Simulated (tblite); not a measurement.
**Geometry relaxation, with input and output: C₄H₅F₂N (part 1 of 2)**

C₄H₅F₂N, computed with GFN2-xTB geometry optimisation, gas phase (tblite 0.8.0).

It belongs to a series of runs on one base structure; here: H on C replaced by CHF2.

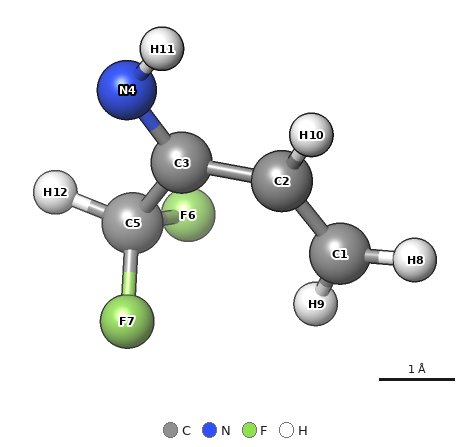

**Figure 1.** The structure as given in the input (ball-and-stick view, seen at a tilt; atoms are numbered from 1 in the order of the input).

**The input**
```
{"job": {"kind": "relax", "xc": "GFN2-xTB", "basis": "xTB"}, "charge": 0, "multiplicity": 1}
C      1.458300    -0.743700     0.692000
C      1.046400     0.159800    -0.204200
C     -0.341400     0.458800    -0.452200
N     -0.699900     1.359700    -1.346700
C     -1.466800    -0.219400     0.273500
F     -1.405600    -1.585400     0.025500
F     -1.343100     0.054000     1.623900
H      2.545500    -0.863400     0.788100
H      0.765800    -1.321100     1.297500
H      1.792500     0.693900    -0.758000
H      0.092900     1.822600    -1.841600
H     -2.443300     0.183300    -0.123800
```

The first line tells a small driver script what to run in tblite; the rest is the geometry in Å.

Run on 1 CPU thread, shared host.

Command:
```bash
OMP_NUM_THREADS=1 python <driver script> task.json out
```

**Log**
```
step      E/eV     max force
  0    -637.45727    3.782
  1    -637.60493    2.594
  2    -637.68202    0.662
  3    -637.71054    0.366
  4    -637.72239    0.320
  5    -637.72581    0.227
  6    -637.72943    0.174
  7    -637.73293    0.137
  8    -637.73368    0.084
  9    -637.73436    0.079
 10    -637.73490    0.092
 11    -637.73548    0.088
 12    -637.73592    0.073
 13    -637.73631    0.062
 14    -637.73667    0.064
 15    -637.73700    0.069
 16    -637.73731    0.068
 17    -637.73760    0.045
 18    -637.73784    0.040
 19    -637.73797    0.031
 20    -637.73804    0.022
 21    -637.73808    0.028
 22    -637.73814    0.030
 23    -637.73819    0.021
 24    -637.73824    0.021
 25    -637.73829    0.023
 26    -637.73834    0.030
 27    -637.73837    0.021
 28    -637.73839    0.010
```

**Trajectory as extended XYZ (Å, eV, eV/Å), 29 frames, from step=0 to step=28**
```
12
Properties=species:S:1:pos:R:3:forces:R:3 step=0 energy=-637.45727
C     1.4583   -0.7437    0.6920    0.4830   0.1920  -0.1650
C     1.0464    0.1598   -0.2042   -0.0450  -0.8300   0.8840
C    -0.3414    0.4588   -0.4522   -0.2070   2.6160  -2.7240
N    -0.6999    1.3597   -1.3467    0.8110  -1.5100   1.4990
C    -1.4668   -0.2194    0.2735   -0.1570   0.0390  -0.2180
F    -1.4056   -1.5854    0.0255   -0.2230   1.0810   0.7370
F    -1.3431    0.0540    1.6239   -0.3740  -0.7320  -0.9460
H     2.5455   -0.8634    0.7881   -0.7320  -0.2840   0.2780
H     0.7658   -1.3211    1.2975    0.4560   0.1110  -0.1400
H     1.7925    0.6939   -0.7580   -0.0100   0.3070  -0.3250
H     0.0929    1.8226   -1.8416   -0.6280  -0.5200   0.5490
H    -2.4433    0.1833   -0.1238    0.6250  -0.4720   0.5720
12
Properties=species:S:1:pos:R:3:forces:R:3 step=1 energy=-637.60493
C     1.4652   -0.7410    0.6897    0.0270  -0.3020   0.3390
C     1.0457    0.1480   -0.1916    0.0030   0.2840  -0.2480
C    -0.3444    0.4962   -0.4911    0.9130  -1.4710   1.3730
N    -0.6883    1.3381   -1.3253   -0.4370   1.8100  -1.8060
C    -1.4690   -0.2188    0.2704    0.2430   0.3840  -0.4780
F    -1.4088   -1.5699    0.0360   -0.1090   0.7080   0.5370
F    -1.3484    0.0436    1.6104   -0.2310  -0.5430  -0.6600
H     2.5350   -0.8675    0.7921   -0.2500  -0.2900   0.2770
H     0.7723   -1.3195    1.2955    0.4500   0.0930  -0.1190
H     1.7924    0.6983   -0.7627   -0.2400   0.0240  -0.0320
H     0.0839    1.8152   -1.8337   -0.5810  -0.3840   0.4140
H    -2.4344    0.1766   -0.1157    0.2120  -0.3130   0.4040
12
Properties=species:S:1:pos:R:3:forces:R:3 step=2 energy=-637.68202
C     1.4671   -0.7435    0.6927   -0.0840  -0.0520   0.0820
C     1.0456    0.1482   -0.1912    0.1880   0.1730  -0.1540
C    -0.3354    0.4895   -0.4858    0.0430   0.0400  -0.0970
N    -0.6902    1.3521   -1.3393   -0.3320  -0.0340   0.0380
C    -1.4670   -0.2146    0.2646    0.3600   0.3730  -0.4110
F    -1.4107   -1.5588    0.0441   -0.0810   0.3580   0.4010
F    -1.3521    0.0354    1.6002   -0.1790  -0.4090  -0.3600
H     2.5299   -0.8715    0.7959   -0.0330  -0.2910   0.2770
H     0.7786   -1.3181    1.2938    0.2780  -0.0290   0.0110
H     1.7898    0.6996   -0.7641   -0.2110   0.0110  -0.0170
H     0.0757    1.8094   -1.8275    0.0190   0.0160  -0.0090
H    -2.4301    0.1717   -0.1095    0.0310  -0.1580   0.2370
12
Properties=species:S:1:pos:R:3:forces:R:3 step=3 energy=-637.71054
C     1.4668   -0.7451    0.6950   -0.0270   0.2120  -0.1920
C     1.0489    0.1504   -0.1928    0.0860  -0.0360   0.0450
C    -0.3318    0.4910   -0.4889   -0.0290   0.1770  -0.2050
N    -0.6958    1.3546   -1.3417   -0.2150  -0.1840   0.1780
C    -1.4601   -0.2065    0.2550    0.2250   0.2040  -0.1990
F    -1.4131   -1.5473    0.0550   -0.0150   0.0590   0.2110
F    -1.3571    0.0244    1.5892   -0.0810  -0.2180  -0.0920
H     2.5267   -0.8784    0.8025    0.0450  -0.2630   0.2510
H     0.7863   -1.3181    1.2932    0.0750  -0.1360   0.1280
H     1.7852    0.7006   -0.7653   -0.0450   0.0810  -0.0880
H     0.0725    1.8071   -1.8249    0.0810   0.1130  -0.1080
H    -2.4273    0.1666   -0.1024   -0.0990  -0.0100   0.0710
12
Properties=species:S:1:pos:R:3:forces:R:3 step=4 energy=-637.72239
C     1.4667   -0.7414    0.6921    0.0860  -0.1210   0.1310
C     1.0518    0.1502   -0.1921   -0.0500   0.2230  -0.2240
C    -0.3285    0.4935   -0.4930   -0.0620   0.1830  -0.1820
N    -0.7031    1.3555   -1.3427    0.0520  -0.1210   0.1000
C    -1.4520   -0.1979    0.2456   -0.0410  -0.0220   0.0330
F    -1.4147   -1.5389    0.0659    0.0470  -0.1260   0.0240
F    -1.3616    0.0133    1.5804    0.0140  -0.0290   0.1010
H     2.5251   -0.8880    0.8117    0.0230  -0.1900   0.1840
H     0.7924   -1.3208    1.2955    0.0540  -0.0680   0.0630
H     1.7819    0.7032   -0.7682    0.0200   0.0820  -0.0880
H     0.0707    1.8071   -1.8246   -0.0320   0.1050  -0.0970
H    -2.4274    0.1633   -0.0966   -0.1100   0.0820  -0.0450
12
Properties=species:S:1:pos:R:3:forces:R:3 step=5 energy=-637.72581
C     1.4680   -0.7424    0.6936   -0.0350   0.1270  -0.1180
C     1.0517    0.1537   -0.1954    0.0650  -0.0890   0.0850
C    -0.3282    0.4956   -0.4955   -0.0270   0.0330  -0.0270
N    -0.7043    1.3551   -1.3426    0.0430   0.0580  -0.0780
C    -1.4508   -0.1962    0.2439   -0.1040  -0.0800   0.0800
F    -1.4144   -1.5388    0.0687    0.0530  -0.0990  -0.0150
F    -1.3625    0.0103    1.5798    0.0310   0.0110   0.0930
H     2.5251   -0.8930    0.8165    0.0320  -0.1610   0.1570
H     0.7946   -1.3224    1.2969    0.0260  -0.0570   0.0540
H     1.7814    0.7050   -0.7702    0.0600   0.1030  -0.1090
H     0.0696    1.8086   -1.8259   -0.0800   0.0840  -0.0760
H    -2.4290    0.1638   -0.0960   -0.0630   0.0720  -0.0470
12
Properties=species:S:1:pos:R:3:forces:R:3 step=6 energy=-637.72943
C     1.4681   -0.7413    0.6929    0.0020   0.0700  -0.0670
C     1.0529    0.1550   -0.1967    0.0640  -0.0840   0.0810
C    -0.3286    0.4976   -0.4977    0.0100  -0.0720   0.0800
N    -0.7045    1.3557   -1.3439    0.0040   0.1150  -0.1300
C    -1.4516   -0.1962    0.2439   -0.0990  -0.0810   0.0730
F    -1.4132   -1.5404    0.0706    0.0420  -0.0360  -0.0280
F    -1.3626    0.0083    1.5811    0.0280   0.0240   0.0470
H     2.5257   -0.8995    0.8228   -0.0330  -0.1120   0.1110
H     0.7968   -1.3245    1.2989    0.0310  -0.0050   0.0040
H     1.7820    0.7081   -0.7734    0.0370   0.0690  -0.0740
H     0.0675    1.8113   -1.8282   -0.0760   0.0780  -0.0720
H    -2.4314    0.1653   -0.0963   -0.0090   0.0350  -0.0240
12
Properties=species:S:1:pos:R:3:forces:R:3 step=7 energy=-637.73293
C     1.4693   -0.7398    0.6920    0.0170  -0.0170   0.0130
C     1.0555    0.1565   -0.1983    0.0390  -0.0360   0.0370
C    -0.3292    0.4996   -0.4996    0.0250  -0.0910   0.0990
N    -0.7051    1.3577   -1.3470   -0.0030   0.0570  -0.0650
C    -1.4544   -0.1977    0.2452   -0.0200  -0.0300   0.0250
F    -1.4109   -1.5430    0.0727    0.0120   0.0340  -0.0370
F    -1.3622    0.0059    1.5834    0.0120   0.0300  -0.0130
H     2.5252   -0.9110    0.8339   -0.0670  -0.0390   0.0410
H     0.8009   -1.3272    1.3012    0.0190   0.0610  -0.0590
H     1.7831    0.7134   -0.7792   -0.0150   0.0010  -0.0030
H     0.0636    1.8170   -1.8334   -0.0710   0.0520  -0.0510
H    -2.4346    0.1680   -0.0970    0.0510  -0.0220   0.0140
12
Properties=species:S:1:pos:R:3:forces:R:3 step=8 energy=-637.73368
C     1.4699   -0.7397    0.6920    0.0160  -0.0200   0.0140
C     1.0568    0.1565   -0.1983    0.0140  -0.0110   0.0140
C    -0.3292    0.4995   -0.4995    0.0280  -0.0430   0.0500
N    -0.7052    1.3582   -1.3479    0.0010  -0.0040   0.0000
C    -1.4552   -0.1984    0.2458    0.0200  -0.0010   0.0040
F    -1.4101   -1.5432    0.0728    0.0040   0.0280  -0.0360
F    -1.3620    0.0056    1.5838    0.0070   0.0280  -0.0130
H     2.5241   -0.9147    0.8376   -0.0400  -0.0240   0.0250
H     0.8022   -1.3269    1.3010   -0.0110   0.0530  -0.0490
H     1.7831    0.7149   -0.7807   -0.0240  -0.0170   0.0150
H     0.0615    1.8193   -1.8356   -0.0620   0.0400  -0.0410
H    -2.4347    0.1683   -0.0969    0.0460  -0.0290   0.0170
12
Properties=species:S:1:pos:R:3:forces:R:3 step=9 energy=-637.73436
C     1.4707   -0.7399    0.6922    0.0050  -0.0100   0.0060
C     1.0581    0.1563   -0.1979   -0.0060   0.0110  -0.0060
C    -0.3287    0.4990   -0.4988    0.0260   0.0180  -0.0120
N    -0.7051    1.3581   -1.3483    0.0040  -0.0560   0.0550
C    -1.4554   -0.1989    0.2463    0.0540   0.0220  -0.0110
F    -1.4093   -1.5429    0.0721    0.0010   0.0090  -0.0290
F    -1.3617    0.0059    1.5839    0.0050   0.0210  -0.0040
H     2.5225   -0.9185    0.8413    0.0070  -0.0150   0.0140
H     0.8029   -1.3258    1.2999   -0.0520   0.0280  -0.0220
H     1.7826    0.7157   -0.7817   -0.0190  -0.0240   0.0230
H     0.0584    1.8222   -1.8384   -0.0540   0.0200  -0.0240
H    -2.4339    0.1680   -0.0965    0.0270  -0.0230   0.0120
12
Properties=species:S:1:pos:R:3:forces:R:3 step=10 energy=-637.73490
C     1.4714   -0.7401    0.6923   -0.0040  -0.0040   0.0020
C     1.0590    0.1561   -0.1976   -0.0080   0.0180  -0.0130
C    -0.3276    0.4986   -0.4980    0.0220   0.0500  -0.0450
N    -0.7049    1.3574   -1.3480   -0.0050  -0.0640   0.0660
C    -1.4545   -0.1990    0.2466    0.0600   0.0260  -0.0150
F    -1.4087   -1.5425    0.0708    0.0040  -0.0060  -0.0190
F    -1.3613    0.0066    1.5839    0.0070   0.0110   0.0050
H     2.5214   -0.9215    0.8443    0.0360  -0.0090   0.0060
H     0.8024   -1.3242    1.2985   -0.0770   0.0050   0.0010
H     1.7819    0.7159   -0.7820   -0.0010  -0.0180   0.0170
H     0.0548    1.8247   -1.8409   -0.0460   0.0030  -0.0080
H    -2.4326    0.1673   -0.0960    0.0120  -0.0120   0.0030
12
Properties=species:S:1:pos:R:3:forces:R:3 step=11 energy=-637.73548
C     1.4720   -0.7405    0.6924   -0.0130  -0.0030   0.0050
C     1.0601    0.1559   -0.1971    0.0040   0.0140  -0.0110
C    -0.3257    0.4984   -0.4973    0.0120   0.0550  -0.0520
N    -0.7050    1.3560   -1.3470   -0.0250  -0.0360   0.0420
C    -1.4524   -0.1987    0.2468    0.0420   0.0180  -0.0110
F    -1.4079   -1.5419    0.0689    0.0120  -0.0140  -0.0020
F    -1.3606    0.0079    1.5840    0.0140  -0.0030   0.0090
H     2.5207   -0.9251    0.8477    0.0440  -0.0010  -0.0030
H     0.8001   -1.3222    1.2967   -0.0850  -0.0140   0.0190
H     1.7812    0.7157   -0.7820    0.0290  -0.0040   0.0030
H     0.0496    1.8276   -1.8439   -0.0350  -0.0150   0.0080
H    -2.4307    0.1662   -0.0953    0.0010   0.0040  -0.0070
12
Properties=species:S:1:pos:R:3:forces:R:3 step=12 energy=-637.73592
C     1.4722   -0.7410    0.6927   -0.0180  -0.0060   0.0100
C     1.0611    0.1559   -0.1968    0.0190   0.0060  -0.0040
C    -0.3239    0.4986   -0.4971    0.0020   0.0330  -0.0310
N    -0.7057    1.3549   -1.3460   -0.0410   0.0030   0.0050
C    -1.4502   -0.1983    0.2468    0.0140   0.0030  -0.0040
F    -1.4070   -1.5416    0.0673    0.0210  -0.0110   0.0110
F    -1.3598    0.0089    1.5841    0.0200  -0.0150   0.0060
H     2.5208   -0.9276    0.8500    0.0240   0.0030  -0.0080
H     0.7968   -1.3206    1.2956   -0.0690  -0.0150   0.0200
H     1.7812    0.7154   -0.7818    0.0510   0.0060  -0.0080
H     0.0448    1.8295   -1.8460   -0.0250  -0.0220   0.0140
H    -2.4290    0.1654   -0.0948    0.0020   0.0150  -0.0120
12
Properties=species:S:1:pos:R:3:forces:R:3 step=13 energy=-637.73631
C     1.4720   -0.7416    0.6933   -0.0220  -0.0050   0.0110
C     1.0624    0.1560   -0.1967    0.0260   0.0000   0.0010
C    -0.3223    0.4992   -0.4972   -0.0050   0.0010   0.0010
N    -0.7071    1.3540   -1.3451   -0.0450   0.0340  -0.0260
C    -1.4480   -0.1979    0.2468   -0.0110  -0.0120   0.0040
F    -1.4059   -1.5414    0.0660    0.0270  -0.0040   0.0210
F    -1.3587    0.0094    1.5842    0.0240  -0.0230   0.0000
H     2.5211   -0.9295    0.8517   -0.0130   0.0050  -0.0100
H     0.7926   -1.3194    1.2948   -0.0370  -0.0060   0.0100
H     1.7822    0.7152   -0.7818    0.0610   0.0090  -0.0100
H     0.0402    1.8306   -1.8475   -0.0150  -0.0190   0.0120
H    -2.4274    0.1649   -0.0947    0.0080   0.0200  -0.0140
12
Properties=species:S:1:pos:R:3:forces:R:3 step=14 energy=-637.73667
C     1.4714   -0.7423    0.6941   -0.0240   0.0010   0.0050
C     1.0640    0.1562   -0.1966    0.0210  -0.0010   0.0000
C    -0.3209    0.4999   -0.4976   -0.0090  -0.0230   0.0240
N    -0.7093    1.3537   -1.3446   -0.0330   0.0420  -0.0360
C    -1.4461   -0.1978    0.2468   -0.0220  -0.0190   0.0090
F    -1.4043   -1.5414    0.0654    0.0290   0.0020   0.0240
F    -1.3572    0.0095    1.5843    0.0240  -0.0260  -0.0040
H     2.5212   -0.9312    0.8531   -0.0490   0.0050  -0.0080
H     0.7881   -1.3186    1.2943   -0.0020   0.0070  -0.0040
H     1.7844    0.7151   -0.7818    0.0570   0.0020  -0.0020
H     0.0359    1.8313   -1.8486   -0.0060  -0.0100   0.0040
H    -2.4258    0.1649   -0.0948    0.0140   0.0190  -0.0110
12
Properties=species:S:1:pos:R:3:forces:R:3 step=15 energy=-637.73700
C     1.4704   -0.7428    0.6948   -0.0250   0.0120  -0.0070
C     1.0657    0.1566   -0.1968    0.0030   0.0050  -0.0060
C    -0.3200    0.5007   -0.4980   -0.0080  -0.0290   0.0280
N    -0.7119    1.3537   -1.3443   -0.0090   0.0270  -0.0240
C    -1.4447   -0.1979    0.2468   -0.0160  -0.0170   0.0090
F    -1.4022   -1.5415    0.0654    0.0240   0.0030   0.0210
F    -1.3554    0.0088    1.5844    0.0190  -0.0240  -0.0040
H     2.5205   -0.9328    0.8543   -0.0690   0.0020  -0.0040
H     0.7838   -1.3177    1.2940    0.0240   0.0170  -0.0150
H     1.7875    0.7151   -0.7820    0.0400  -0.0110   0.0110
H     0.0318    1.8318   -1.8496    0.0010   0.0010  -0.0040
H    -2.4242    0.1653   -0.0952    0.0170   0.0130  -0.0050
```

Time and hardware: the GFN2-xTB geometry optimisation behind this (12 atoms in its input) took 0.12 s of wall time on one thread of Arm Neoverse V1, with a peak memory of 0.18 GiB. The machine was shared with other jobs, which can slow a run.
